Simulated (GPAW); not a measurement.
# Mean inner potential of PbSe from a slab

PbSe (space group Fm3̄m, No. 225), a = 6.209 Å. An unrelaxed 12.4 Å thick slab with its faces normal to [001] was run with PBE in GPAW. The curves are averages over planes parallel to the faces: above, the electron density less that of free spherical atoms; below, what this does to the electrostatic potential. Grey lines mark the atomic planes; the vacuum lies on both sides.

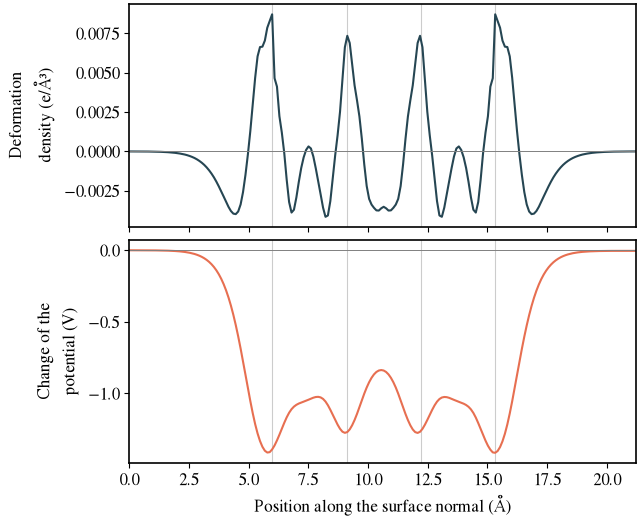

Averaged over the slab the potential changes by −1.13 V. Superposed free atoms alone have a mean inner potential of 16.31 V, so the slab comes to 15.18 V. The inner potential measures how far the electron clouds reach out, and bonding draws them in.

Unless a measurement is named, the values are calculated.

Run times and hardware (GPAW, PBE, PbSe, cutoff 450 eV), all on 4 MPI ranks of Arm Neoverse V2, shared host:

| run | atoms | k-mesh | wall time |
| --- | --- | --- | --- |
| SCF and density | 2 | 5×5×5 | 4.6 s |
| slab of the crystal | – | 3×3×1 | 50 s |
